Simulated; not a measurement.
# Stack of Ti2CO2 MXene under W2CF2 MXene, upper layer turned by 180° in a perpendicular field

Aim: how the stack of Ti2CO2 MXene under W2CF2 MXene, upper layer turned by 180° screens a field along its normal, and what the field does to its bands. A positive field points along +c.

Method: plane-wave DFT, PBEsol-D3(BJ), built-in PAW, in the first sound run; inputs show where later runs differ.

## Step 1: The structure

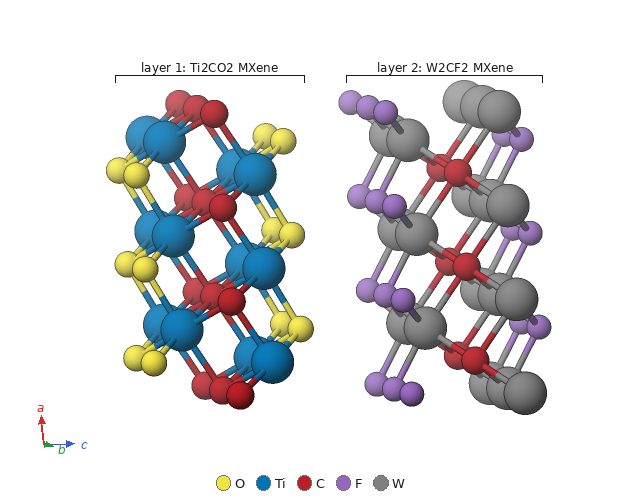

The cell as given, from the side, with the c axis across the page (oxygen yellow, titanium blue, carbon red, fluorine purple, tungsten grey). 3×2×1 cells are drawn. Bonds to atoms that aren't drawn are left out. Some periodic images of atoms are drawn too.

The cell holds 10 atoms: 2 O, 2 Ti, 2 C, 2 F and 2 W. Cell: a = 3.113 Å, b = 3.113 Å, c = 54.561 Å, α = 90.0°, β = 90.0°, γ = 120.0°. Regions: layer 1: Ti2CO2 MXene, 5 atoms (2 O, 2 Ti and 1 C); layer 2: W2CF2 MXene, 5 atoms (2 F, 2 W and 1 C). Vacuum lies along c.

## Step 2: Relaxing the slab

The starting cell is a guess, so the in-plane lattice and the atoms are relaxed first, with the slab cut off from its images along the normal.

Input file input.yaml:

```yaml
crystal:
  lattice:
    - [3.112824, 0.0, 0.0]
    - [-1.556412, 2.6957846615, 0.0]
    - [0.0, 0.0, 54.5606551499]
  atoms:
    - { symbol: O, position: [0.3333333333, 0.6666666667, 0.3922240292] }
    - { symbol: Ti, position: [0.6666666667, 0.3333333333, 0.4123531498], spin: 1.0 }
    - { symbol: C, position: [0.0, 0.0, 0.434773557] }
    - { symbol: Ti, position: [0.3333333333, 0.6666666667, 0.4571939642], spin: 1.0 }
    - { symbol: O, position: [0.6666666667, 0.3333333333, 0.4773230848] }
    - { symbol: F, position: [0.0, 0.0, 0.5286421167] }
    - { symbol: W, position: [0.6666666667, 0.3333333333, 0.5456066258] }
    - { symbol: C, position: [0.3333333333, 0.6666666667, 0.5682090437] }
    - { symbol: W, position: [0.0, 0.0, 0.5908114616] }
    - { symbol: F, position: [0.6666666667, 0.3333333333, 0.6077759708] }
  periodic: [true, true, false]
magnetization:
  spin_polarized: true
kpoints:
  mp_grid: { grid: [12, 12, 1] }
hamiltonian:
  xc: pbesol
  dispersion: d3bj
scf:
  occupations: { method: fermi_dirac, width: 0.05 }
  convergence: { dr2_threshold: 1.0e-09 }
relax:
  f_tol: 0.004
  max_steps: 90
  cell: {}
output:
  write_potential: true
  write_density: true
  volumetric_format: npy
```

The run is started by

```sh
dft run input.yaml --threads 8 --pin off --max-ram 12288MiB --backend cpu --events-out ev --progress --plain --runs-dir out
```

Numbers of over 12 decimals in the logs are rounded to 6 here.

The log of the run:

```text
Warning: relax.cell: scf.convergence.dr2_threshold = 1e-9 eV is looser than the 2.11181595535e-10 eV advised for a relaxation that steers and ends on the stress (1e-10 eV for each atom of the cell: 10, times the square of relax.cell.stress_2d_tol = 0.05 N/m over 21.8 Å (the atoms' height at the walk's start and 5 Å past either face), 2.298e-2 GPa, over a crystal's default 0.05). What an SCF threshold leaves in a stress goes as its square root, and in the free energy as the threshold itself, and one threshold admits the most on a small cell: [figures from the program's tests cut] Set scf.convergence.dr2_threshold to 2.11181595535e-10 eV or tighter. [rest of the remark cut]
Engine: dft, x86_64-unknown-linux-gnu
Pseudopotentials: kind: paw
Pseudopotential: O, paw, valence charge 6, recommended cutoff 420 eV (normal), O.paw
Pseudopotential: Ti, paw, valence charge 12, recommended cutoff 420 eV (normal), Ti.paw
Pseudopotential: C, paw, valence charge 4, recommended cutoff 420 eV (normal), C.paw
Pseudopotential: F, paw, valence charge 7, recommended cutoff 420 eV (normal), F.paw
Pseudopotential: W, paw, valence charge 14, recommended cutoff 420 eV (normal), W.paw
Functional definition: PBEsol
  exchange = pbesol_x
  correlation = pbesol_c
Crystal: 10 atoms, lattice volume = 457.846 Å³
Basis set: ecut = 420 eV, 8895 PW (Γ), exchange–correlation on 48×48×750 points (8 copies of the dense FFT grid, shifted against one another)
Bands: 54, of which v1, the nominal top of the filled ones, is band 43 counted from 1 (42 counted from 0)
Symmetry: 6 space group operations
Space group: P3m1 (ITA 156), of the structure as read, at distance tolerance 7.7e-5 Å
Magnetic group: BNS 156.49 (UNI 1279), of the structure as read, at distance tolerance 7.7e-5 Å
k-points: 19 of 144 (time reversal used)
Non-local potential: O, projectors of the file, l = 0: 2, l = 1: 2, l = 2: 1
Non-local potential: Ti, projectors of the file, l = 0: 3, l = 1: 2, l = 2: 3, l = 3: 1
Non-local potential: C, projectors of the file, l = 0: 2, l = 1: 2, l = 2: 1
Non-local potential: F, projectors of the file, l = 0: 2, l = 1: 2, l = 2: 1
Non-local potential: W, projectors of the file, l = 0: 3, l = 1: 2, l = 2: 2, l = 3: 1
PAW form: soft (Blöchl's): semilocal exchange-correlation on the pseudo side does not see the compensation charge
PAW frozen core: O, regenerated for the run's functional, and the local potential with it (the file was generated under x = pbe(κ = 0.804, μ = 0.219515), c = pbe(β = 0.066725))
PAW frozen core: Ti, regenerated for the run's functional, and the local potential with it (the file was generated under x = pbe(κ = 0.804, μ = 0.219515), c = pbe(β = 0.066725))
PAW frozen core: C, regenerated for the run's functional, and the local potential with it (the file was generated under x = pbe(κ = 0.804, μ = 0.219515), c = pbe(β = 0.066725))
PAW frozen core: F, regenerated for the run's functional, and the local potential with it (the file was generated under x = pbe(κ = 0.804, μ = 0.219515), c = pbe(β = 0.066725))
PAW frozen core: W, regenerated for the run's functional, and the local potential with it (the file was generated under x = pbe(κ = 0.804, μ = 0.219515), c = pbe(β = 0.066725))
PAW one-centre angular grid: O, 110 points (default); XC on 64 Gauss nodes
PAW one-centre angular grid: Ti, 590 points (default); XC on 64 Gauss nodes
PAW one-centre angular grid: C, 110 points (default); XC on 64 Gauss nodes
PAW one-centre angular grid: F, 110 points (default); XC on 64 Gauss nodes
PAW one-centre angular grid: W, 590 points (default); XC on 64 Gauss nodes
Starting moments: Σ|m| = 2 μB on 2 of 10 sites
Initial wavefunctions: pseudopotential atomic-orbital guess
Functional: x = pbesol(κ = 0.804, μ = 0.123457), c = pbesol(β = 0.046)
SCF iter   1: F=—  HF=-28693.209508 eV  |F-HF|=—  |Δ(HF+E_count)|=         —  Δρ=4.30e-2 (↑4.30e-2 ↓4.08e-2)  dr2=3.99e2  dr2_m=3.21e-1  M=0.883 μB ∫|m|=0.979 μB  β_m=0.30  ethr=3.10e-3  ⟨swp⟩=12.2  Hψ=13518  notcnv=0
Mixer restart at iter 1: flushing history
preconditioner: auto → LDOS  [metal: Δε(μ)=0.020 eV  Ē_g=10.357 eV  σ=0.050 eV  W_gap=0.10  n_scr=34 (ndim 8)  ℏωp=12.3 eV  f_vac=0.728  D(μ)=3.44/eV (n_scr^D=20)]
spin=Collinear: LDOS preconditioning applied to the charge; magnetization (m = ρ↑ − ρ↓) channel mixes plain (no charge-response kernel on spin).
SCF iter   2: F=—  HF=-28681.433823 eV  |F-HF|=—  |Δ(HF+E_count)|=    1.18e1  Δρ=2.16e-2 (↑2.16e-2 ↓2.06e-2)  dr2=1.32e2  dr2_m=1.93e-1  M=0.750 μB ∫|m|=0.905 μB  β_m=0.45  ethr=3.10e-3  ⟨swp⟩=5.6  Hψ=6566  notcnv=0  defer=58
SCF iter   3: F=—  HF=-28678.512244 eV  |F-HF|=—  |Δ(HF+E_count)|=    2.92e0  Δρ=1.29e-2 (↑1.29e-2 ↓1.24e-2)  dr2=2.63e1  dr2_m=1.47e-1  M=0.084 μB ∫|m|=0.467 μB  β_m=0.64  ethr=3.10e-3  ⟨swp⟩=7.5  Hψ=6671  notcnv=1  defer=84
SCF iter   4: F=—  HF=-28678.218752 eV  |F-HF|=—  |Δ(HF+E_count)|=   2.93e-1  Δρ=5.31e-3 (↑5.31e-3 ↓3.65e-3)  dr2=6.77e-1  dr2_m=4.09e-2  M=0.062 μB ∫|m|=0.355 μB  β_m=0.65  ethr=3.10e-3  ⟨swp⟩=5.6  Hψ=4460  notcnv=0  defer=80
SCF iter   5: F=—  HF=-28678.249748 eV  |F-HF|=—  |Δ(HF+E_count)|=   3.10e-2  Δρ=2.53e-3 (↑1.84e-3 ↓2.53e-3)  dr2=2.39e-1  dr2_m=1.03e-2  M=0.054 μB ∫|m|=0.249 μB  β_m=0.68  ethr=7.88e-4  ⟨swp⟩=5.1  Hψ=4262  notcnv=0  defer=58
SCF iter   6: F=—  HF=-28678.269786 eV  |F-HF|=—  |Δ(HF+E_count)|=         —  Δρ=1.64e-3 (↑1.64e-3 ↓1.04e-3)  dr2=7.10e-2  dr2_m=5.16e-3  M=0.007 μB ∫|m|=0.101 μB  β_m=0.68  ethr=2.78e-4  ⟨swp⟩=4.1  Hψ=3825  notcnv=0  defer=56
SCF iter   7: F=—  HF=-28678.269693 eV  |F-HF|=—  |Δ(HF+E_count)|=   9.24e-5  Δρ=6.15e-4 (↑5.60e-4 ↓6.15e-4)  dr2=3.27e-2  dr2_m=6.22e-4  M=0.001 μB ∫|m|=0.053 μB  β_m=0.69  ethr=8.25e-5  ⟨swp⟩=3.4  Hψ=3740  notcnv=0  defer=49
SCF iter   8: F=—  HF=-28678.270622 eV  |F-HF|=—  |Δ(HF+E_count)|=   9.28e-4  Δρ=6.13e-4 (↑6.13e-4 ↓3.83e-4)  dr2=3.20e-2  dr2_m=2.36e-4  M=0.000 μB ∫|m|=0.031 μB  β_m=0.57  ethr=3.80e-5  ⟨swp⟩=3.0  Hψ=3795  notcnv=0  defer=48
SCF iter   9: F=—  HF=-28678.269981 eV  |F-HF|=—  |Δ(HF+E_count)|=   6.41e-4  Δρ=1.90e-4 (↑1.90e-4 ↓1.01e-4)  dr2=9.76e-4  dr2_m=2.55e-5  M=-0.001 μB ∫|m|=0.014 μB  β_m=0.65  ethr=3.72e-5  ⟨swp⟩=2.1  Hψ=2811  notcnv=0  defer=47
SCF iter  10: F=—  HF=-28678.270102 eV  |F-HF|=—  |Δ(HF+E_count)|=   1.22e-4  Δρ=8.80e-5 (↑6.34e-5 ↓8.80e-5)  dr2=5.13e-4  dr2_m=9.61e-6  M=-0.001 μB ∫|m|=0.007 μB  β_m=0.69  ethr=1.13e-6  ⟨swp⟩=3.3  Hψ=4167  notcnv=0  defer=47
[...]
iter 1 solved again at ethr=1.60e-7 eV; its pass at ethr=3.10e-3 eV (dr2=1.37e-4 eV) is discarded
SCF iter   1: F=—  HF=-28682.378782 eV  |F-HF|=—  |Δ(HF+E_count)|=         —  Δρ=4.69e-6 (↑4.69e-6 ↓4.69e-6)  dr2=6.67e-8  dr2_m=2.92e-12  M=0.000 μB ∫|m|=0.000 μB  β_m=0.65  ethr=1.60e-7  ⟨swp⟩=7.7  Hψ=24732  notcnv=0
eigensolver tolerance schedule: the retry pair's looser diagonalisation over-reported the residual by 2058.89 of it (diagonalisation noise at 0.12 of the residual, at the tolerance the schedule requests for it); recorded, not acted on — ethr = c·dr2/N_el stays at c = 1.0e-1
preconditioner: auto → LDOS  [metal: Δε(μ)=0.004 eV  Ē_g=9.786 eV  σ=0.050 eV  W_gap=0.02  n_scr=32 (ndim 8)  ℏωp=13.0 eV  f_vac=0.738  D(μ)=3.57/eV (n_scr^D=20)]
spin=Collinear: LDOS preconditioning applied to the charge; magnetization (m = ρ↑ − ρ↓) channel mixes plain (no charge-response kernel on spin).
SCF iter   2: F=—  HF=-28682.378726 eV  |F-HF|=—  |Δ(HF+E_count)|=   5.61e-5  Δρ=1.65e-6 (↑1.65e-6 ↓1.65e-6)  dr2=2.82e-8  dr2_m=5.32e-13  M=0.000 μB ∫|m|=0.000 μB  β_m=0.47  ethr=7.76e-11  ⟨swp⟩=7.0  Hψ=8928  notcnv=0
SCF iter   3: F=—  HF=-28682.378726 eV  |F-HF|=—  |Δ(HF+E_count)|=   4.43e-8  Δρ=9.19e-7 (↑9.18e-7 ↓9.19e-7)  dr2=3.54e-9  dr2_m=2.47e-13  M=0.000 μB ∫|m|=0.000 μB  β_m=0.60  ethr=3.28e-11  ⟨swp⟩=3.3  Hψ=3964  notcnv=0
SCF iter   4: F=—  HF=-28682.378726 eV  |F-HF|=—  |Δ(HF+E_count)|=   3.48e-9  Δρ=3.35e-7 (↑3.35e-7 ↓3.35e-7)  dr2=3.98e-9  dr2_m=3.97e-14  M=0.000 μB ∫|m|=0.000 μB  β_m=0.55  ethr=4.11e-12  ⟨swp⟩=3.2  Hψ=4319  notcnv=0
SCF iter   5: F=—  HF=-28682.378726 eV  |F-HF|=—  |Δ(HF+E_count)|=  3.27e-10  Δρ=1.59e-7 (↑1.59e-7 ↓1.59e-7)  dr2=8.12e-10  dr2_m=1.12e-14  M=0.000 μB ∫|m|=0.000 μB  β_m=0.50  ethr=4.11e-12  ⟨swp⟩=2.8  Hψ=3201  notcnv=0
SCF iter   6: F=-28682.378726 eV  HF=-28682.378726 eV  |F-HF|=1.52e-9  |Δ(HF+E_count)|=  6.26e-10  Δρ=9.03e-8 (↑9.03e-8 ↓9.01e-8)  dr2=2.36e-10  dr2_m=6.47e-15  M=0.000 μB ∫|m|=0.000 μB  ethr=1.00e-12  ⟨swp⟩=14.1  Hψ=18171  notcnv=0
the starting moments were not kept: the SCF closed with an absolute magnetisation of 2.8e-7 μB, where they sum to 2 μB in size (2 sites). That is at most 0.1 of that sum. Measured as dr2_m measures the in/out step, that magnetisation stands 9.6e-15 eV from none, at or under the dr2_threshold of 1.0e-9 eV: it is no larger than a step whose dr2_m would equal this threshold.
SCF 15 converged in 6 iterations: F = -28682.378726 eV  dr2 = 2.36e-10
relax step  15: F+E_penalty+E_count = -28682.37872585 eV  Δ(F+E_penalty+E_count) = +7.220e-4 eV  max|allowed force component| = 2.558e-3 eV/Å  Δτ_max = 0.0000 Å  P = -0.008 N/m  Ω = 438.401 Å³  fix = [c, alpha, beta]  reactions: c -0.000 N/m  stress off target by 8.05e-3 N/m on what of the cell is left free  SCF on the basis re-selected at this cell (its energy is not comparable with the rows above)  (6 SCF iters)
basis re-selected at this cell: Δ(F+E_penalty+E_count) = +7.220e-4 eV, ΔP = -0.012 N/m vs the last step (what re-selecting the basis moved, of the pressure what is left beyond the Pulay correction that the steps carried, after the strain that the cell walked since its last selection, with what the two solves' SCF thresholds leave and, on support functions, any second-order correction that the steps lacked; it is no m [...]
WARN: The output density's exchange-correlation potential varies sharply where the density is thin. Do not read a vacuum level from v_tot or v_xc, or from such a field of the output density. On a cell that repeats whose density bears no net charge and no dipole along the vacuum's axis use v_es (v_loc + v_h of the components); under efield.dipole_correction with no amplitude use v_es + v_field, which holds any externa [...]
SCF converged after 6 iterations
Magnetization: 0.0000 μB (43.0000 up, 43.0000 down)
Absolute magnetization: 0.0000 μB (∫|ρ↑−ρ↓|, with the PAW one-centre terms)
Spin contamination: 0.0000 ħ² per cell (⟨S²⟩ above its minimum at these occupations)
Per-site moments (μB) at R_I (Å): [(-3.1239219146732343e-9, 0.811007), (3.2021466570469087e-9, 0.811007), (-3.757396697978034e-9, 0.897176), (8.034694119768409e-10, 0.811383), (1.1682286692621368e-9, 0.811383), (1.6219208541170413e-8, 0.953581), (6.252447577839628e-8, 0.844726), (-7.930091437420157e-9, 0.844304), (6.08003156782174e-8, 0.844304), (1.3181441397976676e-8, 0.961458)]
Free energy (F): -28682.378726 eV
Harris-Foulkes:  -28682.378726 eV  (|F-HF|=1.52e-9)
Internal energy: -28682.349317 eV  (E = F + TS)
E sigma→0 (E₀):  -28682.364022 eV
Entropy (-TS):   -0.029408 eV (-2.941 meV/atom)
Fermi energy:    -5.329483 eV
--- Per-component energies (eV) ---
  E_band       = -2318.209018
  E_kinetic    = 2396.786857
  E_local      = -771653.897553  (includes V_loc(G=0)·N_el)
  E_nonlocal   = 317.444741
  E_hartree    = 384331.021203
  E_xc         = -1126.700332
  E_vxc        = -1234.637613  (∫ρ·V_xc dr)
  E_paw        = -19795.981058  (= ΣΔE_a)
  E_vpaw       = -805.958194  (= ΣTr[D̂ρ^β])
  E_aug_tail   = 0.009120  (compensation charges beyond the density's cutoff)
  E_ewald      = 376850.282265
  E_disp       = -2.234574  (pairwise vdW)
  E_core_change = 0.920015  (= ΣΔE_core)
  E_smearing   = -0.029408  (= −TS)
  E_closure    = -0.000000  (closes the sum)
  Σ components = -28682.378726   (vs F -28682.378726, Δ=0.00e0)
--- Forces (eV/Å), atoms counted from 1 ---
  atom   1  O     -0.00000000    -0.00000000     0.00102290
  atom   2  Ti    -0.00000000    -0.00000000    -0.00036584
  atom   3  C      0.00000000    -0.00000000    -0.00024915
  atom   4  Ti     0.00000000     0.00000000    -0.00076752
  atom   5  O      0.00000000     0.00000000     0.00181213
  atom   6  F     -0.00000000    -0.00000000    -0.00043776
  atom   7  W     -0.00000000    -0.00000000     0.00160583
  atom   8  C     -0.00000000    -0.00000000     0.00026544
  atom   9  W      0.00000000     0.00000000    -0.00255839
  atom  10  F      0.00000000     0.00000000    -0.00032657
  max |Σ_I F_I| component: 1.07e-6 eV/Å
--- 2D stress c σ (N/m, compression-positive) ---
       -0.008045       0.000000      -0.000000
        0.000000      -0.008045      -0.000000
       -0.000000      -0.000000      -0.000000
  P = ½ c Tr σ = -0.0080 N/m
--- Band table (eV; the first three rows and the last of 38) ---
  k-point 0 ↑: bands = [... 39 lower, -7.2185, -6.6348, -5.6434, -5.6434, -5.3309, -5.3309, -5.0210, -5.0210, ... 7 higher]
  k-point 1 ↑: bands = [... 39 lower, -7.1781, -6.5373, -6.3792, -6.1292, -5.5460, -5.3268, -4.7940, -4.5501, ... 7 higher]
  k-point 2 ↑: bands = [... 39 lower, -7.5362, -7.0408, -6.7089, -6.5022, -5.8139, -5.2120, -4.9149, -4.5636, ... 7 higher]
  k-point 18 ↓: bands = [... 39 lower, -8.3280, -7.6244, -7.1634, -7.1259, -4.4894, -4.3709, -4.2855, -4.2357, ... 7 higher]
  the weakly bound empty levels are not read free of the cell's end (no_gap_told)
--- Relaxed structure (13 steps of the walk, 13 accepted, 2 SCFs on fresh bases) ---
  F+E_penalty+E_count = -28682.37872585 eV   max|allowed force component| = 2.558e-3 eV/Å   (the final SCF, on the basis selected at the relaxed cell)
  cell:  # Å, volume = 438.4007 Å³
    - [3.046004, 0, 0]
    - [-1.523002, 2.637917, 0]
    - [0, 0, 54.5606551499]
  atoms:
    - { symbol: O, position: [0.333333, 0.666667, 0.397852] }
    - { symbol: Ti, position: [0.666667, 0.333333, 0.413963] }
    - { symbol: C, position: [-1.7763568395198042e-17, -2.2204460492583913e-17, 0.437528] }
    - { symbol: Ti, position: [0.333333, 0.666667, 0.460983] }
    - { symbol: O, position: [0.666667, 0.333333, 0.477132] }
    - { symbol: F, position: [-1.7763568395198045e-17, -2.2204460492583916e-17, 0.518668] }
    - { symbol: W, position: [0.666667, 0.333333, 0.546168] }
    - { symbol: C, position: [0.333333, 0.666667, 0.565398] }
    - { symbol: W, position: [-1.7763568395198042e-17, -2.2204460492583907e-17, 0.584592] }
    - { symbol: F, position: [0.666667, 0.333333, 0.612628] }
```

It took 4.8 min on 8 threads of AMD EPYC 7B13 (Zen 3), shared host; peak memory 2 GiB.

The steps of the relaxation:

```
step  energy less that of the first step (eV)  largest force component (eV/Å)  volume (Å³)
   1                                   0.0000                          7.5489       457.85
   2                                  -3.2387                          4.2916       445.10
   3                                  -3.4948                          5.3470       446.85
   4                                  -4.0030                          0.7856       454.92
   5                                  -4.0797                          0.2483       446.94
   6                                  -4.1030                          0.1720       444.65
   7                                  -4.1139                          0.1598       440.67
   8                                  -4.1153                          0.0682       440.21
   9                                  -4.1163                          0.0331       439.46
  10                                  -4.1166                          0.0192       439.12
  11                                  -4.1166                          0.0020       439.23
 12*                                  -4.1039                          0.0025       439.23
  13                                  -4.1051                          0.0239       438.03
  14                                  -4.1048                          0.0026       438.40
 15*                                  -4.1041                          0.0026       438.40
```

Relaxation steps marked * repeat the geometry before them on a plane-wave basis chosen anew for their cell, so energy and pressure can jump there.

The run keeps the 6 symmetry operations that it works with, so distortions that break them were not tested.

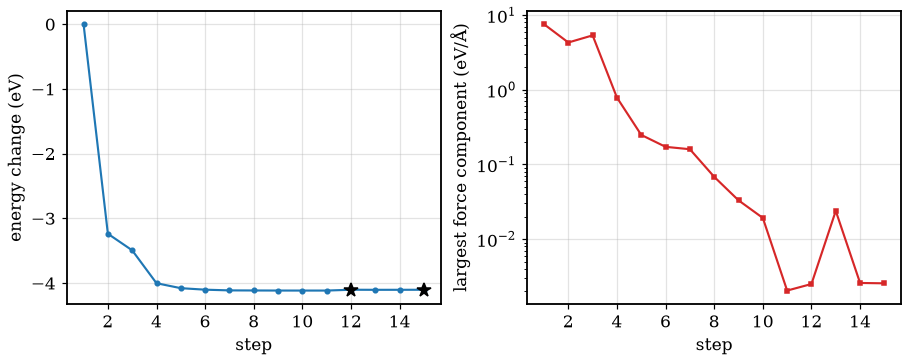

Energy and largest force along the relaxation. Stars mark steps on a basis chosen anew.

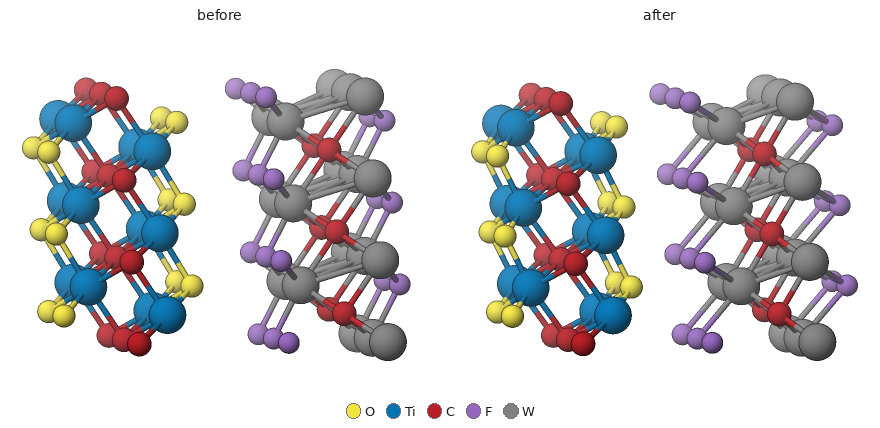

Before and after, at one scale. Bonds to atoms that aren't drawn are left out.

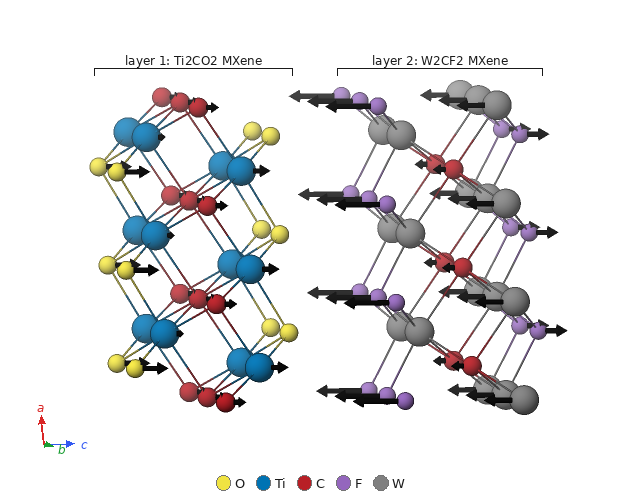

Displacements in the relaxation, exaggerated, measured against the changing cell; the longest in the cell stands for 0.54 Å. Bonds to atoms that aren't drawn are left out. 3×2×1 cells are drawn. Some periodic images of atoms are drawn too.

```
cell as run  before  after  change
      a (Å)   3.113  3.046  -2.1 %
      b (Å)   3.113  3.046  -2.1 %
```

The atoms that moved most (Å, along periodic axes as changes of fractional coordinates times the final cell, across vacuum about the mean position):

```
atom     dx     dy      dz  length
  F6  0.000  0.000  -0.544   0.544
  W9  0.000  0.000  -0.339   0.339
  O1  0.000  0.000   0.307   0.307
 F10  0.000  0.000   0.265   0.265
 Ti4  0.000  0.000   0.207   0.207
  C8  0.000  0.000  -0.153   0.153
  C3  0.000  0.000   0.150   0.150
 Ti2  0.000  0.000   0.088   0.088
```

This step gave:

```yaml
energy_at_zero_smearing: -28682.3640 eV
```

The lattice constant a goes from 3.113 to 3.046 Å.

[end of part 1 of 4]

[Logs are printed without paths, hosts, clocks, repeated set-up lines and the standing remarks that a program may print on its own settings, such as how far it seeks lower states.]

[Hosts, paths, dates, database ids (printed as entryN), source tags and the programs' standing remarks are cut or masked in the printed files.]

[Maps of the electrostatic potential energy from the program leave out the sawtooth potential of an applied field or a dipole correction, so their vacuum need not be flat; planar profiles and work functions include it.]
